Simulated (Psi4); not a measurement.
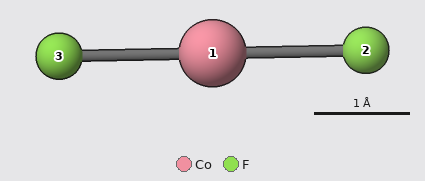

**Figure 1.** The input geometry (ball-and-stick view, seen at a tilt; atoms are numbered from 1 in the order of the input). Sticks mark near contacts.

## Property calculation of CoF2

System: CoF2, multiplicity 4, SMILES [F][Co][F].
Method: wB97M-V/def2-SVPD, UKS (Psi4 1.11).

The geometry comes from this level: GFN2-xTB.

Input (calc.in):
```
memory 1600 MB

molecule system {
  0 4
  Co     0.00003779     0.00001890     0.00013228
  F     -0.02993326    -0.03700084     3.05426985
  F      0.02991436     0.03698194    -3.05440213
  units bohr
  symmetry c1
}

set globals {
  reference            uks
  puream               true
  scf_type             pk
  dft_radial_points    99
  dft_spherical_points 590
  maxiter              150
}

result, w = energy("wb97m-v/def2-SVPD", return_wfn=True)
oeprop(w, "DIPOLE", "QUADRUPOLE", "MULLIKEN_CHARGES", "LOWDIN_CHARGES")
```

Machine: 1 thread of Intel Xeon (Sapphire Rapids), 16 GiB of memory available, shared host.

Launch command:
```bash
psi4 -i calc.in -o calc.out -n 1
```

The program's output:
```
Psi4 1.11 release

   => Loading Basis Set <=

    Name: DEF2-SVPD
    Role: ORBITAL
    Keyword: BASIS

         ---------------------------------------------------------
                                   SCF
                              UKS Reference
                        1 Threads,   1525 MiB Core
         ---------------------------------------------------------

  ==> Geometry <==

    Molecular point group: c1
    Full point group: C1v

    Geometry (in Bohr), charge = 0, multiplicity = 4:

       Center              X                  Y                   Z               Mass
    ------------   -----------------  -----------------  -----------------  -----------------
         CO           0.000007399835     0.000021500107     0.000077455295    58.933194290000
         F            0.000007399835     0.000021500107     3.054586420984    18.998403162730
         F           -0.000030354179    -0.000088193605    -3.054826687911    18.998403162730

  Running in c1 symmetry.

  Rotational constants: A = 774601927.50868  B =      0.16979  C =      0.16979 [cm^-1]
  Rotational constants: A = 23221981581936.47266  B =   5090.12964  C =   5090.12964 [MHz]
  Nuclear repulsion =  172.356981748166675

  Charge       = 0
  Multiplicity = 4
  Electrons    = 45
  Nalpha       = 24
  Nbeta        = 21

  ==> Algorithm <==

  SCF Algorithm Type is PK.
  DIIS enabled.
  MOM disabled.
  Fractional occupation disabled.
  Guess Type is SAD.
  Energy threshold   = 1.00e-06
  Density threshold  = 1.00e-06
  Integral threshold = 1.00e-12

  ==> Primary Basis <==

  Basis Set: DEF2-SVPD
    Blend: DEF2-SVPD
    Number of shells: 30
    Number of basis functions: 80
    Number of Cartesian functions: 89
    Spherical Harmonics?: true
    Max angular momentum: 3

  ==> DFT Potential <==

   => LibXC <=

    Version 7.1.2

   => Composite Functional: WB97M-V <=

    wB97M-V Hyb-GGA Exchange-Correlation Functional

    Deriv               =              1
    GGA                 =           TRUE
    Meta                =           TRUE

    Exchange Hybrid     =           TRUE
    MP2 Hybrid          =          FALSE

   => Exchange-Correlation Functionals <=

    1.0000   wB97M-V exchange-correlation functional

   => Exact (HF) Exchange <=

    0.8500            HF,LR [omega = 0.3000]
    0.1500               HF

   => LibXC Density Thresholds  <==

    XC_HYB_MGGA_XC_WB97M_V:  1.00E-13

   => VV10 Non-Local Parameters <=

    VV10 B              =     6.0000E+00
    VV10 C              =     1.0000E-02

   => Molecular Quadrature <=

    Radial Scheme          =       TREUTLER
    Pruning Scheme         =           NONE
    Nuclear Scheme         =       TREUTLER

    Blocking Scheme        =         OCTREE
    BS radius alpha        =              1
    Pruning alpha          =              1
    Radial Points          =             99
    Spherical Points       =            590
    Total Points           =         169448
    Total Blocks           =           1317
    Max Points             =            256
    Max Functions          =             79
    Weights Tolerance      =       1.00E-15

  ==> Integral Setup <==

  Using in-core PK algorithm.
   Calculation information:
      Number of atoms:                   3
      Number of AO shells:              30
      Number of primitives:             60
      Number of atomic orbitals:        89
      Number of basis functions:        80

      Integral cutoff                 1.00e-12
      Number of threads:                 1

  Performing in-core PK
  Using 15751260 doubles for integral storage.
  We computed 101906 shell quartets total.
  Whereas there are 108345 unique shell quartets.

  Computing range-separated integrals for PK
  We computed 101906 wK shell quartets total.
  Whereas there are 108345 wK unique shell quartets.

  ==> DiskJK: Disk-Based J/K Matrices <==

    J tasked:                  Yes
    K tasked:                  Yes
    wK tasked:                 Yes
    Omega:               3.000E-01
    Memory [MiB]:              341
    Schwarz Cutoff:          1E-12

  Cached 100.0% of DFT collocation blocks in 0.784 [GiB].

  Minimum eigenvalue in the overlap matrix is 3.2487874685E-03.
  Reciprocal condition number of the overlap matrix is 7.5040430676E-04.
    Using symmetric orthogonalization.

  ==> Pre-Iterations <==

  SCF Guess: Superposition of Atomic Densities via on-the-fly atomic UHF (no occupation information).

   -------------------------
    Irrep   Nso     Nmo
   -------------------------
     A         80      80
   -------------------------
    Total      80      80
   -------------------------

  ==> Iterations <==

                        Total Energy        Delta E     RMS |[F,P]|

   @UKS iter SAD: -1580.07983477251310   -1.58008e+03   0.00000e+00
   @UKS iter   1: -1576.39959453724214    3.68024e+00   4.33335e-02 DIIS/ADIIS
   @UKS iter   2: -1552.15717766727244    2.42424e+01   1.06333e-01 ADIIS
   @UKS iter   3: -1580.22639026188426   -2.80692e+01   3.09295e-02 DIIS/ADIIS
   @UKS iter   4: -1581.81870333991924   -1.59231e+00   1.02922e-02 DIIS/ADIIS
   @UKS iter   5: -1582.02648948366618   -2.07786e-01   3.56986e-03 DIIS/ADIIS
   @UKS iter   6: -1582.05272720059475   -2.62377e-02   7.54163e-04 DIIS/ADIIS
   @UKS iter   7: -1582.05510346192409   -2.37626e-03   2.85059e-04 DIIS/ADIIS
   @UKS iter   8: -1582.05586768239027   -7.64220e-04   8.73043e-05 DIIS
   @UKS iter   9: -1582.05595338600142   -8.57036e-05   5.68413e-05 DIIS
   @UKS iter  10: -1582.05596256793751   -9.18194e-06   6.66541e-06 DIIS
   @UKS iter  11: -1582.05596268693171   -1.18994e-07   3.21901e-06 DIIS
   @UKS iter  12: -1582.05596273389915   -4.69674e-08   6.42563e-07 DIIS
  Energy and wave function converged.

  ==> Post-Iterations <==

   Electrons on quadrature grid:
      Nalpha   =   23.9999994436 ; deviation = -5.564e-07
      Nbeta    =   20.9999994809 ; deviation = -5.191e-07
      Ntotal   =   44.9999989245 ; deviation = -1.075e-06

   @Spin Contamination Metric:   1.443714379E-02
   @S^2 Expected:                3.750000000E+00
   @S^2 Observed:                3.764437144E+00
   @S   Expected:                1.500000000E+00
   @S   Observed:                1.500000000E+00

    Orbital Energies [Eh]
    ---------------------

    Alpha Occupied:

       1A   -278.182008     2A    -33.280086     3A    -28.832852
       4A    -28.832849     5A    -28.829311     6A    -24.908523
       7A    -24.908462     8A     -4.097100     9A     -2.764342
      10A     -2.754328    11A     -2.754323    12A     -1.293873
      13A     -1.270915    14A     -0.668427    15A     -0.645260
      16A     -0.645258    17A     -0.587494    18A     -0.557850
      19A     -0.550504    20A     -0.548447    21A     -0.548444
      22A     -0.476452    23A     -0.476450    24A     -0.448958

    Alpha Virtual:

      25A      0.015347    26A      0.035803    27A      0.035803
      28A      0.067221    29A      0.179603    30A      0.205081
      31A      0.217219    32A      0.217221    33A      0.225970
      34A      0.225971    35A      0.242529    36A      0.309747
      37A      0.309748    38A      0.347825    39A      0.451247
      40A      0.595250    41A      0.596987    42A      0.617019
      43A      0.622690    44A      0.622991    45A      0.693766
      46A      0.693767    47A      0.786350    48A      0.888252
      49A      0.903615    50A      0.903615    51A      1.197789
      52A      1.208584    53A      1.323987    54A      1.323988
      55A      1.506076    56A      1.506078    57A      1.561237
      58A      1.749929    59A      1.770513    60A      1.777252
      61A      1.777253    62A      1.887580    63A      1.980441
      64A      3.397948    65A      3.404055    66A      3.404130
      67A      3.404764    68A      3.404844    69A      3.433910
      70A      3.433912    71A      3.477345    72A      3.477347
      73A      3.843816    74A      4.772322    75A      4.793341
      76A      4.793342    77A      4.794697    78A      4.853474
      79A      4.853478    80A      5.085135

    Beta Occupied:

       1A   -278.181002     2A    -33.206077     3A    -28.775023
       4A    -28.775022     5A    -28.770847     6A    -24.902799
       7A    -24.902743     8A     -3.953006     9A     -2.608915
      10A     -2.595320    11A     -2.595318    12A     -1.280913
      13A     -1.257332    14A     -0.636440    15A     -0.554578
      16A     -0.554576    17A     -0.541891    18A     -0.523049
      19A     -0.523041    20A     -0.488877    21A     -0.398237

    Beta Virtual:

      22A     -0.035590    23A     -0.018978    24A     -0.018968
      25A      0.029599    26A      0.041668    27A      0.041669
      28A      0.068604    29A      0.184873    30A      0.223657
      31A      0.227027    32A      0.227027    33A      0.230448
      34A      0.230449    35A      0.244530    36A      0.312302
      37A      0.312303    38A      0.349667    39A      0.455288
      40A      0.601037    41A      0.608649    42A      0.622963
      43A      0.623852    44A      0.624119    45A      0.712675
      46A      0.712676    47A      0.793152    48A      0.897365
      49A      0.905089    50A      0.905090    51A      1.226612
      52A      1.266263    53A      1.358773    54A      1.358774
      55A      1.517486    56A      1.517488    57A      1.567517
      58A      1.769721    59A      1.776975    60A      1.813873
      61A      1.813875    62A      1.902310    63A      1.989341
      64A      3.409909    65A      3.416995    66A      3.417049
      67A      3.417962    68A      3.418020    69A      3.442497
      70A      3.442497    71A      3.484785    72A      3.484785
      73A      3.852768    74A      4.907704    75A      4.907705
      76A      4.923021    77A      4.964193    78A      4.974402
      79A      4.974404    80A      5.175883

    Final Occupation by Irrep:
              A
    DOCC [    21 ]
    SOCC [     3 ]
    NA   [    24 ]
    NB   [    21 ]

  @UKS Final Energy: -1582.05596273389915

   => Energetics <=

    Nuclear Repulsion Energy =            172.3569817481666746
    One-Electron Energy =               -2535.1629992011339709
    Two-Electron Energy =                 842.9620775436626445
    DFT Exchange-Correlation Energy =     -62.4004947474282119
    Empirical Dispersion Energy =           0.0000000000000000
    VV10 Nonlocal Energy =                  0.1884719228337748
    Total Energy =                      -1582.0559627338991504

  UHF NO Occupations:
  HONO-2 :   22  A 1.0000000
  HONO-1 :   23  A 1.0000000
  HONO-0 :   24  A 1.0000000
  LUNO+0 :   25  A 0.0054158
  LUNO+1 :   26  A 0.0004026
  LUNO+2 :   27  A 0.0004024
  LUNO+3 :   28  A 0.0003865

Computation Completed

Properties will be evaluated at   0.000000,   0.000000,   0.000000 [a0]

Properties computed using the SCF density matrix

 Multipole Moments:

 ------------------------------------------------------------------------------------
     Multipole            Electronic (a.u.)      Nuclear  (a.u.)        Total (a.u.)
 ------------------------------------------------------------------------------------

 L = 1.  Multiply by 2.5417464519 to convert [e a0] to [Debye]
 Dipole X            :          0.0000220           -0.0000068            0.0000152
 Dipole Y            :          0.0000639           -0.0000197            0.0000442
 Dipole Z            :          0.0005108           -0.0000711            0.0004397
 Magnitude           :                                                    0.0004421

 ------------------------------------------------------------------------------------

	total time  =         27 seconds =       0.45 minutes

Properties will be evaluated at   0.000000,   0.000000,   0.000000 [a0]
OEProp: No title given, name of density matrix used for the following properties is 'SCF alpha density'

 Multipole Moments:

 ------------------------------------------------------------------------------------
     Multipole            Electronic (a.u.)      Nuclear  (a.u.)        Total (a.u.)
 ------------------------------------------------------------------------------------

 L = 1.  Multiply by 2.5417464519 to convert [e a0] to [Debye]
 Dipole X            :          0.0000220           -0.0000068            0.0000152
 Dipole Y            :          0.0000639           -0.0000197            0.0000442
 Dipole Z            :          0.0005108           -0.0000711            0.0004397
 Magnitude           :                                                    0.0004421

 L = 2.  Multiply by 1.3450342976 to convert [e a0^2] to [Debye ang]
 Quadrupole XX       :        -16.6141438            0.0000000          -16.6141437
 Quadrupole XY       :          0.0000348            0.0000000            0.0000348
 Quadrupole XZ       :         -0.0010851            0.0010380           -0.0000471
 Quadrupole YY       :        -16.6141865            0.0000001          -16.6141864
 Quadrupole YZ       :         -0.0031527            0.0030159           -0.0001368
 Quadrupole ZZ       :       -192.1969422          167.9621788          -24.2347634
 Traceless XX        :         58.5276137          -55.9873930            2.5402208
 Traceless YY        :         58.5275710          -55.9873929            2.5401781
 Traceless ZZ        :       -117.0551847          111.9747859           -5.0803988

 ------------------------------------------------------------------------------------
  Mulliken Charges: (a.u.)
   Center  Symbol    Alpha    Beta     Spin     Total
       1    CO    14.19168 11.46706  2.72461  1.34126
       2     F     4.90417  4.76644  0.13773 -0.67062
       3     F     4.90415  4.76650  0.13765 -0.67065

   Total alpha = 24.00000, Total beta = 21.00000, Total charge = -0.00000

  Lowdin Charges: (a.u.)
   Center  Symbol    Alpha    Beta     Spin     Total
       1    CO    14.15702 11.44018  2.71684  1.40280
       2     F     4.92149  4.77988  0.14161 -0.70137
       3     F     4.92148  4.77994  0.14154 -0.70142

  Total alpha = 24.00000, Total beta = 21.00000, Total charge = -0.00000

    Psi4 run time: 0:00:27.11
```

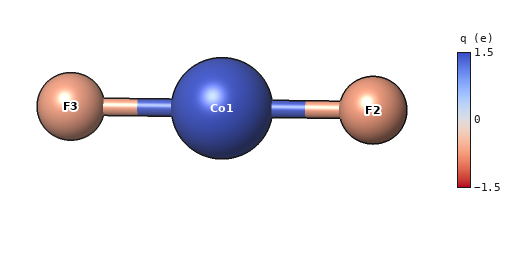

**Figure 2.** Löwdin charges, as the colour of each atom (ball-and-stick view, seen on its broad side; atoms are numbered from 1 in the order of the input). By element: Co +1.40 and F −0.70 e.

Results in brief:

```tsv
quantity	value
outcome	converged
total energy	−1582.055963 hartree
basis functions	80
⟨S²⟩	3.764
dipole moment	0.00 D
wall time	28 s
peak memory	1.1 GiB
```
